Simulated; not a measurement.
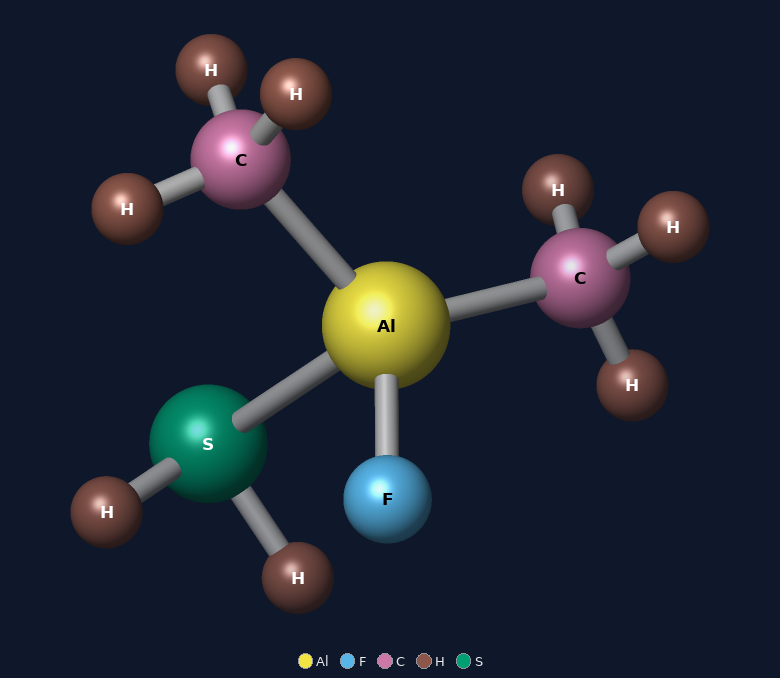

Figure made from data computed with an electronic-structure code.

The picture shows a molecular structure as a ball-and-stick model.

What does the picture show?

The molecule is C2H8AlFS. The point group is Cs. Coordination, clear cases only: 2 C tetrahedral; 1 S trigonal pyramidal.

Timing: the PBE0-D4/def2-TZVP run behind this (13 atoms in its input) needed 72 s (wall time) on 8 threads of Arm Neoverse V1. The host was shared, and the program was a development build.
